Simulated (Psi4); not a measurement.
**C3H3N (E-propargylimine) at revPBE/def2-SVPD**

Aim: the vertical electron affinity of C3H3N (E-propargylimine) at revPBE/def2-SVPD, from 2 runs. 

The calculation is run with Psi4 1.11.

1 further run of the same task is left out (set aside as unsound or not needed).

## Step 1: Starting point

C3H3N: 7 atoms, total charge 0, spin state singlet. SMILES: `[H]/N=C/C#C`. The coordinates come from a PBE0-D4/def2-TZVP relaxation.

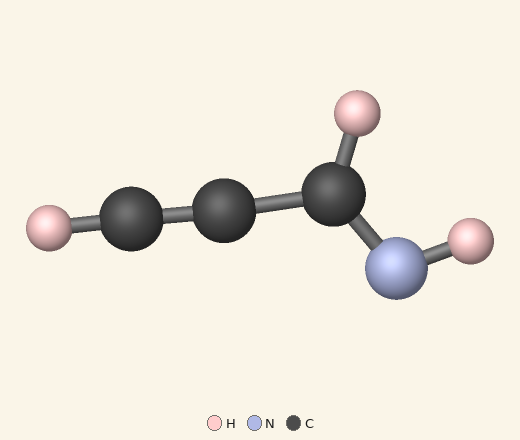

The structure, seen from a chosen angle (hydrogen pink, nitrogen light blue, carbon dark grey).

## Step 2: Energy and forces at revPBE/def2-SVPD

c3h3n.json

```json
{
 "schema_name": "qcschema_input",
 "schema_version": 1,
 "molecule": {
  "schema_name": "qcschema_molecule",
  "schema_version": 2,
  "symbols": ["H", "N", "C", "C", "C", "H", "H"],
  "geometry": [1.59060138, -3.80776035, 2.27403973, 0.19445282, -2.89029831, 1.31490923, 0.93845689, -0.70112619, 0.68088722, -0.64946107, 0.99785098, -0.69031695, -1.88275304, 2.51745535, -1.84095229, 2.81803519, 0.04856596, 1.12342328, -3.00935106, 3.83535035, -2.86200911],
  "molecular_charge": 0,
  "molecular_multiplicity": 1,
  "fix_symmetry": "c1",
  "fix_com": true,
  "fix_orientation": true
 },
 "driver": "gradient",
 "model": {
  "method": "revpbe",
  "basis": "def2-SVPD"
 },
 "keywords": {
  "puream": true,
  "e_convergence": 1e-09,
  "d_convergence": 1e-08,
  "scf_type": "pk",
  "dft_radial_points": 99,
  "dft_spherical_points": 590
 }
}
```

Launch:

```bash
$ psi4 --qcschema c3h3n.json -n 1 --memory 1600MB
```

stdout:

```text
[...]
  Running in c1 symmetry.
[...]
  Nuclear repulsion =   90.453680149205283
[...]
  Multiplicity = 1
[...]
  Nalpha       = 14
  Nbeta        = 14
[...]
    Number of basis functions: 104
[...]
   @RKS iter   1:  -170.29153606954270   -1.99818e-01   7.28578e-03 DIIS/ADIIS
[...]
   @RKS iter  12:  -170.61608560010959   -2.92744e-12   5.66149e-09 DIIS
[...]
    Orbital Energies [Eh]
    ---------------------
    Doubly Occupied:
       1A    -14.013341     2A     -9.979924     3A     -9.928035
       4A     -9.925038     5A     -0.840120     6A     -0.696992
       7A     -0.600574     8A     -0.485267     9A     -0.473640
      10A     -0.418887    11A     -0.340923    12A     -0.265937
      13A     -0.257290    14A     -0.239421
[...]
  @RKS Final Energy:  -170.61608560010959
   => Energetics <=
    Nuclear Repulsion Energy =             90.4536801492052831
    One-Electron Energy =                -407.7807383497441265
    Two-Electron Energy =                 170.8299539487618972
    DFT Exchange-Correlation Energy =     -24.1189813483326638
    Empirical Dispersion Energy =           0.0000000000000000
    VV10 Nonlocal Energy =                  0.0000000000000000
    Total Energy =                       -170.6160856001095851
[...]
 Multipole Moments:
 ------------------------------------------------------------------------------------
     Multipole            Electronic (a.u.)      Nuclear  (a.u.)        Total (a.u.)
 ------------------------------------------------------------------------------------
 L = 1.  Multiply by 2.5417464519 to convert [e a0] to [Debye]
 Dipole X            :          7.3480804           -6.8020881            0.5459923
 Dipole Y            :          3.7613177           -3.2708514            0.4904663
 Dipole Z            :          1.3743932           -1.3624736            0.0119195
 Magnitude           :                                                    0.7340347
[...]
  -Total Gradient:
     Atom            X                  Y                   Z
    ------   -----------------  -----------------  -----------------
       1       -0.006404270272     0.006295523535    -0.005292338064
       2        0.013855188200     0.023638291976    -0.004482612685
       3       -0.002120794169    -0.017090829601     0.006446511763
       4       -0.022282154436     0.026407114367    -0.020339182433
       5        0.021525698994    -0.027058019123     0.020311107104
       6       -0.011253198687    -0.004495661339    -0.002646639806
       7        0.006679763092    -0.007696713571     0.006003374408
[...]
```

The result, in JSON:

```text
{
 "driver": "gradient",
 "model": {
  "method": "revpbe",
  "basis": "def2-SVPD"
 },
 "success": true,
 "return_result": [-0.0064042702719671885, 0.006295523534596309, -0.0052923380640644, 0.013855188199662805, 0.023638291975878023, -0.004482612685436803, -0.002120794168880391, -0.017090829600721863, 0.006446511763432611, -0.022282154436394603, 0.0264071143669161, -0.020339182433251602, 0.021525698994420382, -0.027058019122894076, 0.02031110710448785, -0.011253198687064536, -0.004495661338921417, -0.0026466398059630802, 0.006679763092008614, -0.00769671357126106, 0.00600337440767916],
 "properties": {
  "calcinfo_nbasis": 104,
  "calcinfo_nmo": 104,
  "calcinfo_nalpha": 14,
  "calcinfo_nbeta": 14,
  "calcinfo_natom": 7,
  "nuclear_repulsion_energy": 90.45368014920528,
  "return_energy": -170.61608560010959,
  "return_gradient": [-0.0064042702719671885, 0.006295523534596309, -0.0052923380640644, 0.013855188199662805, 0.023638291975878023, -0.004482612685436803, -0.002120794168880391, -0.017090829600721863, 0.006446511763432611, -0.022282154436394603, 0.0264071143669161, -0.020339182433251602, 0.021525698994420382, -0.027058019122894076, 0.02031110710448785, -0.011253198687064536, -0.004495661338921417, -0.0026466398059630802, 0.006679763092008614, -0.00769671357126106, 0.00600337440767916],
  "scf_one_electron_energy": -407.7807383497441,
  "scf_two_electron_energy": 170.8299539487619,
  "scf_xc_energy": -24.118981348332664,
  "scf_dipole_moment": [0.54599229857544, 0.4904663195048946, 0.011919546679505011],
  "scf_total_energy": -170.61608560010959,
  "scf_total_gradient": [-0.0064042702719671885, 0.006295523534596309, -0.0052923380640644, 0.013855188199662805, 0.023638291975878023, -0.004482612685436803, -0.002120794168880391, -0.017090829600721863, 0.006446511763432611, -0.022282154436394603, 0.0264071143669161, -0.020339182433251602, 0.021525698994420382, -0.027058019122894076, 0.02031110710448785, -0.011253198687064536, -0.004495661338921417, -0.0026466398059630802, 0.006679763092008614, -0.00769671357126106, 0.00600337440767916],
  "scf_iterations": 12
 }
}
```

Wall time 33 s (1 thread of Intel Xeon at 2.70GHz, shared host); peak memory 0.67 GiB.

## Step 3: The doublet anion

run.py

```python
import psi4

psi4.set_memory('1600 MB')
psi4.set_num_threads(1)
psi4.set_output_file('output.dat', False)

mol = psi4.geometry("""
-1 2
H
N 1 1.019391
C 2 1.268702 1 109.9768
C 3 1.428603 2 121.76474 1 179.99907
C 4 1.20138 2 156.22317 1 179.99244
H 3 1.096137 2 123.74976 1 -0.00017
H 5 1.064768 6 161.10192 3 -179.99547
symmetry c1
""")

psi4.set_options({
    'basis': 'def2-SVPD',
    'reference': 'uks',
    'puream': True,
    'e_convergence': 1e-09,
    'd_convergence': 1e-08,
    'scf_type': 'pk',
    'dft_radial_points': 99,
    'dft_spherical_points': 590,
    'maxiter': 100,
})

E, wfn = psi4.gradient('revpbe', return_wfn=True)
print('gradient / Eh bohr^-1')
print(E.np.round(6))
print(f'energy = {wfn.energy():.10f} Eh')
for k, v in sorted(psi4.core.scalar_variables().items()):
    print(f'{k:45s} {v:18.10f}')
```

Launch:

```bash
$ python run.py
```

output.dat (excerpt; [...] marks lines left out):

```text
[...]
  Running in c1 symmetry.
[...]
  Nuclear repulsion =   90.453671146567771
[...]
  Multiplicity = 2
[...]
  Nalpha       = 15
  Nbeta        = 14
[...]
    Number of basis functions: 104
[...]
   @UKS iter   1:  -170.01172514661422    7.99920e-02   9.49537e-03 DIIS/ADIIS
[...]
   @UKS iter  16:  -170.59332374797251   -2.17995e-11   8.25979e-09 DIIS
[...]
   @S^2 Observed:                7.527867147E-01
[...]
  @UKS Final Energy:  -170.59332374797251
   => Energetics <=
    Nuclear Repulsion Energy =             90.4536711465677712
    One-Electron Energy =                -414.5427668439348281
    Two-Electron Energy =                 177.8963605738884723
    DFT Exchange-Correlation Energy =     -24.4005886244939312
    Empirical Dispersion Energy =           0.0000000000000000
    VV10 Nonlocal Energy =                  0.0000000000000000
    Total Energy =                       -170.5933237479725051
[...]
 Multipole Moments:
 ------------------------------------------------------------------------------------
     Multipole            Electronic (a.u.)      Nuclear  (a.u.)        Total (a.u.)
 ------------------------------------------------------------------------------------
 L = 1.  Multiply by 2.5417464519 to convert [e a0] to [Debye]
 Dipole X            :         -0.0000372            0.0000625            0.0000254
 Dipole Y            :          0.2000198           -0.8078741           -0.6078543
 Dipole Z            :          0.6979217           -0.8755869           -0.1776653
 Magnitude           :                                                    0.6332865
[...]
  -Total Gradient:
     Atom            X                  Y                   Z
    ------   -----------------  -----------------  -----------------
       1        0.000000244248    -0.002730319539     0.008664135478
       2        0.000000230633    -0.105324990635     0.040884868944
       3       -0.000000091228     0.085553864793    -0.064125049616
       4        0.000004225104    -0.018074174866     0.112508396704
       5       -0.000004743720     0.024645004959    -0.096039097676
       6        0.000000353477     0.013796933932     0.007763296971
       7       -0.000000218545     0.002133914113    -0.009657093170
[...]
```

Standard output:

```text
gradient / Eh bohr^-1
[[ 0.00000e+00 -2.73000e-03  8.66400e-03]
 [ 0.00000e+00 -1.05325e-01  4.08850e-02]
 [-0.00000e+00  8.55540e-02 -6.41250e-02]
 [ 4.00000e-06 -1.80740e-02  1.12508e-01]
 [-5.00000e-06  2.46450e-02 -9.60390e-02]
 [ 0.00000e+00  1.37970e-02  7.76300e-03]
 [-0.00000e+00  2.13400e-03 -9.65700e-03]]
energy = -170.5933237480 Eh
CURRENT ENERGY                                   -170.5933237480
CURRENT REFERENCE ENERGY                         -170.5933237480
DD SOLVATION ENERGY                                 0.0000000000
DFT FUNCTIONAL TOTAL ENERGY                      -170.5933237480
DFT TOTAL ENERGY                                 -170.5933237480
DFT VV10 ENERGY                                     0.0000000000
DFT XC ENERGY                                     -24.4005886245
GRID ELECTRONS ALPHA                               14.9999999280
GRID ELECTRONS BETA                                13.9999999963
GRID ELECTRONS TOTAL                               28.9999999243
NUCLEAR REPULSION ENERGY                           90.4536711466
ONE-ELECTRON ENERGY                              -414.5427668439
PCM POLARIZATION ENERGY                             0.0000000000
PE ENERGY                                           0.0000000000
SCF ITERATION ENERGY                             -170.5933237480
SCF ITERATIONS                                     16.0000000000
SCF TOTAL ENERGY                                 -170.5933237480
TWO-ELECTRON ENERGY                               177.8963605739
XC GRID RADIAL POINTS                              99.0000000000
XC GRID SPHERICAL POINTS                          590.0000000000
XC GRID TOTAL POINTS                           392301.0000000000
```

Wall time 53 s (1 thread of Intel Xeon at 2.70GHz, shared host); peak memory 0.67 GiB.

## Step 4: Results

Level: revPBE/def2-SVPD.

| quantity | value |
| --- | --- |
| singlet C3H3N: total energy | -170.61609 Eh |
| singlet C3H3N: dipole moment | 1.87 D |
| singlet C3H3N: HOMO energy | -6.51 eV |
| singlet C3H3N: LUMO energy | -2.47 eV |
| singlet C3H3N: HOMO–LUMO gap | 4.05 eV |
| singlet C3H3N: largest force on an atom | 2.062 eV/Å |
| doublet anion: total energy | -170.59332 Eh |
| doublet anion: HOMO energy (highest over α and β) | 3.63 eV |
| doublet anion: LUMO energy (lowest over α and β) | 4.42 eV |
| doublet anion: ⟨S²⟩ | 0.753 |
| doublet anion: largest force on an atom | 5.860 eV/Å |
| vertical electron affinity (to the doublet anion) | -0.619 eV |

**Reading.** The anion lies 0.62 eV (14.3 kcal/mol) above the neutral: the electron isn't bound at this level, and such a value depends on the basis. The largest force (singlet C3H3N) is 2.06 eV/Å: the shape isn't a stationary point for this species at this level. The HOMO (doublet anion) lies at positive energy, 3.63 eV, as semi-local functionals often give for anions; only total energies tell whether the electron is bound.
